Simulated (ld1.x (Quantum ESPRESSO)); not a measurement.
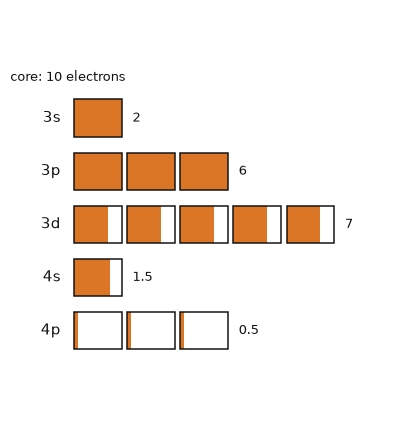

*The valence shells of the reference configuration: a box for each of the 2l + 1 orbitals, shaded by the share of the shell that is filled, with the electron count at the right.*

## Co: pseudopotential generation (part 1 of 2)

- system: cobalt (Co, Z = 27), core [Ne], reference valence 3s2 3p6 3d7 4s1.5 4p0.5, valence charge 17.
- method: ultrasoft potential, LDA (PZ), scalar-relativistic, made with ld1.x (Quantum ESPRESSO) 7.5

**Log**
```
     Program LD1 v.7.5
     --------------------------- All-electron run ----------------------------

     Co
     scalar relativistic calculation

     atomic number is 27.00
     dft =PZ   lsd =0 sic =0 latt =0  beta=0.20 tr2=1.0E-14
     Exchange-correlation= PZ
                           (   1   1   0   0   0   0   0)
     mesh =1193 r(mesh) =  99.89935 a.u. xmin = -7.00 dx = 0.01250
     1 Ry =  13.60569312 eV, c = 137.03599908

     n l     nl                  e(Ry)          e(Ha)          e(eV)
     1 0     1S 1( 2.00)      -556.9517      -278.4759     -7577.7145
     2 0     2S 1( 2.00)       -66.0026       -33.0013      -898.0115
     2 1     2P 1( 6.00)       -56.6216       -28.3108      -770.3755
     3 0     3S 1( 2.00)        -7.5580        -3.7790      -102.8316
     3 1     3P 1( 6.00)        -4.8859        -2.4429       -66.4759
     3 2     3D 1( 7.00)        -0.6905        -0.3453        -9.3953
     4 0     4S 1( 1.50)        -0.4629        -0.2314        -6.2975
     4 1     4P 1( 0.50)        -0.1374        -0.0687        -1.8694

     final scf error:  2.4E-15 reached in  30 iterations

     Etot =   -2781.387287 Ry,   -1390.693644 Ha,  -37842.701884 eV

     Ekin =    2816.049337 Ry,    1408.024668 Ha,   38314.303094 eV
     Encl =   -6666.271123 Ry,   -3333.135562 Ha,  -90699.239176 eV
     Eh   =    1182.559545 Ry,     591.279772 Ha,   16089.542264 eV
     Exc  =    -113.725045 Ry,     -56.862523 Ha,   -1547.308065 eV

     normalization and overlap integrals

     s(1S/1S) =  1.000000  <r> =   0.0563  <r2> =    0.0043  r(max) =   0.0370
     s(2S/2S) =  1.000000  <r> =   0.2560  <r2> =    0.0774  r(max) =   0.2131
     s(2P/2P) =  1.000000  <r> =   0.2252  <r2> =    0.0623  r(max) =   0.1723
     s(3S/3S) =  1.000000  <r> =   0.7753  <r2> =    0.6948  r(max) =   0.6731
     s(3P/3P) =  1.000000  <r> =   0.8171  <r2> =    0.7892  r(max) =   0.6816
     s(3D/3D) =  1.000000  <r> =   1.0650  <r2> =    1.5307  r(max) =   0.6648
     s(4S/4S) =  1.000000  <r> =   2.8270  <r2> =    9.3149  r(max) =   2.2629
     s(4P/4P) =  1.000000  <r> =   4.1554  <r2> =   20.7795  r(max) =   3.1320

     ------------------------ End of All-electron run ------------------------

     --------------------- Generating US pseudopotential ---------------------

      Generating local potential from pseudized AE potential:
      Matching radius rcloc =   0.9500

      Local pseudo, rcloc= 0.955 Estimated cut-off energy=    27.09 Ry

      Computing core charge for nlcc:

       r > 1.00 : true rho core
      Core charge pseudized with two Bessel functions
      Integrated core pseudo-charge :   0.04

      Wfc   3S  rcut= 1.056  Using Troullier-Martins method
      Wfc-us  3S rcutus= 1.110  Estimated cut-off energy=    42.35 Ry

      Wfc   4S  rcut= 1.056  Using Troullier-Martins method
      Wfc-us  4S rcutus= 1.110  Estimated cut-off energy=    81.09 Ry

      Wfc   3P  rcut= 1.138  Using Troullier-Martins method
      Wfc-us  3P rcutus= 1.289  Estimated cut-off energy=    50.30 Ry

      Wfc   4P  rcut= 1.138  Using Troullier-Martins method
      Wfc-us  4P rcutus= 1.289  Estimated cut-off energy=    92.81 Ry

      Wfc   3D  rcut= 1.289  Using Troullier-Martins method
      Wfc-us  3D rcutus= 1.461  Estimated cut-off energy=    54.38 Ry

      Wfc   3D  rcut= 1.289  Using Troullier-Martins method
      Wfc-us  3D rcutus= 1.461  Estimated cut-off energy=    58.39 Ry

     ------------------- End of pseudopotential generation -------------------

     --------------------------- All-electron run ----------------------------

     Co
     scalar relativistic calculation

     atomic number is 27.00
     dft =PZ   lsd =0 sic =0 latt =0  beta=0.20 tr2=1.0E-14
     Exchange-correlation= PZ
                           (   1   1   0   0   0   0   0)
     mesh =1193 r(mesh) =  99.89935 a.u. xmin = -7.00 dx = 0.01250
     1 Ry =  13.60569312 eV, c = 137.03599908

     n l     nl                  e(Ry)          e(Ha)          e(eV)
     1 0     1S 1( 2.00)      -556.9517      -278.4759     -7577.7145
     2 0     2S 1( 2.00)       -66.0026       -33.0013      -898.0115
     2 1     2P 1( 6.00)       -56.6216       -28.3108      -770.3755
     3 0     3S 1( 2.00)        -7.5580        -3.7790      -102.8316
     3 1     3P 1( 6.00)        -4.8859        -2.4429       -66.4759
     3 2     3D 1( 7.00)        -0.6905        -0.3453        -9.3953
     4 0     4S 1( 1.50)        -0.4629        -0.2314        -6.2975
     4 1     4P 1( 0.50)        -0.1374        -0.0687        -1.8694

     final scf error:  2.4E-15 reached in  30 iterations

     Etot =   -2781.387287 Ry,   -1390.693644 Ha,  -37842.701884 eV

     Ekin =    2816.049337 Ry,    1408.024668 Ha,   38314.303094 eV
     Encl =   -6666.271123 Ry,   -3333.135562 Ha,  -90699.239176 eV
     Eh   =    1182.559545 Ry,     591.279772 Ha,   16089.542264 eV
     Exc  =    -113.725045 Ry,     -56.862523 Ha,   -1547.308065 eV

     normalization and overlap integrals

     s(1S/1S) =  1.000000  <r> =   0.0563  <r2> =    0.0043  r(max) =   0.0370
     s(2S/2S) =  1.000000  <r> =   0.2560  <r2> =    0.0774  r(max) =   0.2131
     s(2P/2P) =  1.000000  <r> =   0.2252  <r2> =    0.0623  r(max) =   0.1723
     s(3S/3S) =  1.000000  <r> =   0.7753  <r2> =    0.6948  r(max) =   0.6731
     s(3P/3P) =  1.000000  <r> =   0.8171  <r2> =    0.7892  r(max) =   0.6816
     s(3D/3D) =  1.000000  <r> =   1.0650  <r2> =    1.5307  r(max) =   0.6648
     s(4S/4S) =  1.000000  <r> =   2.8270  <r2> =    9.3149  r(max) =   2.2629
     s(4P/4P) =  1.000000  <r> =   4.1554  <r2> =   20.7795  r(max) =   3.1320

     ------------------------ End of All-electron run ------------------------

     Computing logarithmic derivative in   1.60469
     Computing logarithmic derivative in   1.60469
     Computing the partial wave expansion
     R is outside the sphere for l=    0 j= 0.00
     R is outside the sphere for l=    0 j= 0.00
     R is outside the sphere for l=    1 j= 0.00
     R is outside the sphere for l=    1 j= 0.00
     R is outside the sphere for l=    2 j= 0.00
     R is outside the sphere for l=    2 j= 0.00

     ---------------------- Testing the pseudopotential ----------------------

     Co
     scalar relativistic calculation

     atomic number is 27.00   valence charge is 17.00
     dft =PZ   lsd =0 sic =0 latt =0  beta=0.20 tr2=1.0E-14
     mesh =1193 r(mesh) =  99.89935 xmin = -7.00 dx = 0.01250

     n l     nl             e AE (Ry)        e PS (Ry)    De AE-PS (Ry)
     1 0     3S   1( 2.00)       -7.55798       -7.68681        0.12882  !
     2 1     3P   1( 6.00)       -4.88589       -5.01361        0.12772  !
     3 2     3D   1( 7.00)       -0.69055       -0.81180        0.12125  !
     2 0     4S   1( 1.50)       -0.46286       -0.39249       -0.07036  !
     3 1     4P   1( 0.50)       -0.13740       -0.13475       -0.00264

     eps = 8.4E-15  iter = 34

     Etot =   -2781.387287 Ry,   -1390.693644 Ha,  -37842.701884 eV
     Etotps =  -288.339553 Ry,    -144.169777 Ha,   -3923.059474 eV

     Ekin =      79.062945 Ry,      39.531473 Ha,    1075.706173 eV
     Encl =    -653.056486 Ry,    -326.528243 Ha,   -8885.286134 eV
     Ehrt =     245.419070 Ry,     122.709535 Ha,    3339.096553 eV
     Ecxc =     -28.469747 Ry,     -14.234873 Ha,    -387.350634 eV
     (Ecc =      -0.018911 Ry,      -0.009456 Ha,      -0.257298 eV)
     Epseu=      68.704664 Ry,      34.352332 Ha,     934.774569 eV

     ---------------------- End of pseudopotential test ----------------------
```

**Output of the test run (extracts)**
```
     ---------------------- Testing the pseudopotential ----------------------

     Co
     scalar relativistic calculation

     atomic number is 27.00   valence charge is 17.00
     dft =PZ   lsd =0 sic =0 latt =0  beta=0.20 tr2=1.0E-14
     mesh =1193 r(mesh) =  99.89935 xmin = -7.00 dx = 0.01250

     n l     nl             e AE (Ry)        e PS (Ry)    De AE-PS (Ry)
     1 0     3S   1( 2.00)       -7.55798       -7.68681        0.12882  !
     2 1     3P   1( 6.00)       -4.88589       -5.01361        0.12772  !
     3 2     3D   1( 7.00)       -0.69055       -0.81180        0.12125  !
     2 0     4S   1( 1.50)       -0.46286       -0.39249       -0.07036  !
     3 1     4P   1( 0.50)       -0.13740       -0.13475       -0.00264

     eps = 8.3E-15  iter = 34

     Etot =   -2781.387287 Ry,   -1390.693644 Ha,  -37842.701884 eV
     Etotps =  -288.339553 Ry,    -144.169776 Ha,   -3923.059473 eV

     Ekin =      79.062945 Ry,      39.531473 Ha,    1075.706173 eV
     Encl =    -653.056486 Ry,    -326.528243 Ha,   -8885.286134 eV
     Ehrt =     245.419070 Ry,     122.709535 Ha,    3339.096553 eV
     Ecxc =     -28.469747 Ry,     -14.234873 Ha,    -387.350634 eV
     (Ecc =      -0.018911 Ry,      -0.009456 Ha,      -0.257298 eV)
     Epseu=      68.704664 Ry,      34.352332 Ha,     934.774569 eV

     ---------------------- End of pseudopotential test ----------------------

     ---------------------- Testing the pseudopotential ----------------------

     Co
     scalar relativistic calculation

     atomic number is 27.00   valence charge is 17.00
     dft =PZ   lsd =0 sic =0 latt =0  beta=0.20 tr2=1.0E-14
     mesh =1193 r(mesh) =  99.89935 xmin = -7.00 dx = 0.01250

     n l     nl             e AE (Ry)        e PS (Ry)    De AE-PS (Ry)
     1 0     3S   1( 2.00)       -7.48729       -7.63788        0.15059  !
     2 1     3P   1( 6.00)       -4.81507       -4.96377        0.14870  !
     3 2     3D   1( 7.00)       -0.62172       -0.76060        0.13888  !
     2 0     4S   1( 2.00)       -0.41749       -0.35784       -0.05965  !
     3 1     4P   1( 0.00)       -0.10222       -0.10423        0.00200

     eps = 7.7E-15  iter = 26

     Etot =   -2781.547307 Ry,   -1390.773653 Ha,  -37844.879062 eV
     Etotps =  -288.467207 Ry,    -144.233604 Ha,   -3924.796301 eV
     dEtot_ae =      -0.160020 Ry
     dEtot_ps =      -0.127654 Ry,   Delta E=      -0.032365 Ry

     Ekin =      78.490054 Ry,      39.245027 Ha,    1067.911588 eV
     Encl =    -653.634297 Ry,    -326.817148 Ha,   -8893.147659 eV
     Ehrt =     246.256359 Ry,     123.128180 Ha,    3350.488454 eV
     Ecxc =     -28.515190 Ry,     -14.257595 Ha,    -387.968919 eV
     (Ecc =      -0.018911 Ry,      -0.009456 Ha,      -0.257298 eV)
     Epseu=      68.935866 Ry,      34.467933 Ha,     937.920235 eV

     ---------------------- End of pseudopotential test ----------------------

     ---------------------- Testing the pseudopotential ----------------------

     Co
     scalar relativistic calculation

     atomic number is 27.00   valence charge is 17.00
     dft =PZ   lsd =0 sic =0 latt =0  beta=0.20 tr2=1.0E-14
     mesh =1193 r(mesh) =  99.89935 xmin = -7.00 dx = 0.01250

     n l     nl             e AE (Ry)        e PS (Ry)    De AE-PS (Ry)
     1 0     3S   1( 2.00)       -8.14148       -8.21543        0.07396  !
     2 1     3P   1( 6.00)       -5.46999       -5.54424        0.07425  !
     3 2     3D   1( 7.00)       -1.27044       -1.34178        0.07134  !
     2 0     4S   1( 1.00)       -0.96136       -0.83483       -0.12653  !
     3 1     4P   1( 0.00)       -0.56452       -0.51914       -0.04538  !

     eps = 4.6E-15  iter = 27

     Etot =   -2780.864088 Ry,   -1390.432044 Ha,  -37835.583398 eV
     Etotps =  -287.876033 Ry,    -143.938017 Ha,   -3916.752969 eV
     dEtot_ae =       0.523199 Ry
     dEtot_ps =       0.463520 Ry,   Delta E=       0.059680 Ry

     Ekin =      77.529583 Ry,      38.764791 Ha,    1054.843710 eV
     Encl =    -644.311781 Ry,    -322.155890 Ha,   -8766.308362 eV
     Ehrt =     236.735579 Ry,     118.367790 Ha,    3220.951640 eV
     Ecxc =     -28.167673 Ry,     -14.083837 Ha,    -383.240718 eV
     (Ecc =      -0.018911 Ry,      -0.009456 Ha,      -0.257298 eV)
     Epseu=      70.338259 Ry,      35.169129 Ha,     957.000762 eV

     ---------------------- End of pseudopotential test ----------------------

     ---------------------- Testing the pseudopotential ----------------------

     Co
     scalar relativistic calculation

     atomic number is 27.00   valence charge is 17.00
     dft =PZ   lsd =0 sic =0 latt =0  beta=0.20 tr2=1.0E-14
     mesh =1193 r(mesh) =  99.89935 xmin = -7.00 dx = 0.01250

     n l     nl             e AE (Ry)        e PS (Ry)    De AE-PS (Ry)
     1 0     3S   1( 2.00)       -8.89567       -8.86949       -0.02618  !
     2 1     3P   1( 6.00)       -6.22460       -6.20429       -0.02031  !
     3 2     3D   1( 7.00)       -2.01329       -2.00161       -0.01168  !
     2 0     4S   1( 0.00)       -1.55191       -1.33660       -0.21530  !
     3 1     4P   1( 0.00)       -1.08071       -0.96512       -0.11559  !

     eps = 4.5E-15  iter = 39

     Etot =   -2779.608381 Ry,   -1389.804191 Ha,  -37818.498637 eV
     Etotps =  -286.787319 Ry,    -143.393660 Ha,   -3901.940258 eV
     dEtot_ae =       1.778906 Ry
     dEtot_ps =       1.552234 Ry,   Delta E=       0.226672 Ry

     Ekin =      75.929913 Ry,      37.964957 Ha,    1033.079096 eV
     Encl =    -633.980323 Ry,    -316.990162 Ha,   -8625.741726 eV
     Ehrt =     226.494655 Ry,     113.247328 Ha,    3081.616776 eV
     Ecxc =     -27.834300 Ry,     -13.917150 Ha,    -378.704939 eV
     (Ecc =      -0.018911 Ry,      -0.009456 Ha,      -0.257298 eV)
     Epseu=      72.602735 Ry,      36.301368 Ha,     987.810536 eV

     ---------------------- End of pseudopotential test ----------------------

     ---------------------- Testing the pseudopotential ----------------------

     Co
     scalar relativistic calculation

     atomic number is 27.00   valence charge is 17.00
     dft =PZ   lsd =0 sic =0 latt =0  beta=0.20 tr2=1.0E-14
     mesh =1193 r(mesh) =  99.89935 xmin = -7.00 dx = 0.01250

     n l     nl             e AE (Ry)        e PS (Ry)    De AE-PS (Ry)
     1 0     3S   1( 2.00)       -8.63507       -8.86748        0.23241  !
     2 1     3P   1( 6.00)       -5.94948       -6.18346        0.23397  !
     3 2     3D   1( 6.00)       -1.69653       -1.90021        0.20369  !
     2 0     4S   1( 2.00)       -1.08752       -0.96262       -0.12490  !
     3 1     4P   1( 0.00)       -0.64964       -0.62632       -0.02331  !

     eps = 2.7E-15  iter = 42

     Etot =   -2780.411039 Ry,   -1390.205519 Ha,  -37829.419347 eV
     Etotps =  -287.156930 Ry,    -143.578465 Ha,   -3906.969071 eV
     dEtot_ae =       0.976248 Ry
     dEtot_ps =       1.182623 Ry,   Delta E=      -0.206374 Ry

     Ekin =      77.633289 Ry,      38.816644 Ha,    1056.254702 eV
     Encl =    -629.694847 Ry,    -314.847424 Ha,   -8567.434853 eV
     Ehrt =     227.512666 Ry,     113.756333 Ha,    3095.467515 eV
     Ecxc =     -27.335518 Ry,     -13.667759 Ha,    -371.918664 eV
     (Ecc =      -0.018911 Ry,      -0.009456 Ha,      -0.257298 eV)
     Epseu=      64.727480 Ry,      32.363740 Ha,     880.662229 eV

     ---------------------- End of pseudopotential test ----------------------
```

(Continued in part 2.) Outcome of the run: generated, but the overlap operator is not positive, so unusable; the Bessel test doesn't meet the 3s level; the pseudo-atom misses its reference levels by up to 1.75 eV (3s).

Timing: the run behind this took 2.4 s of wall time on one thread (processor not recorded).
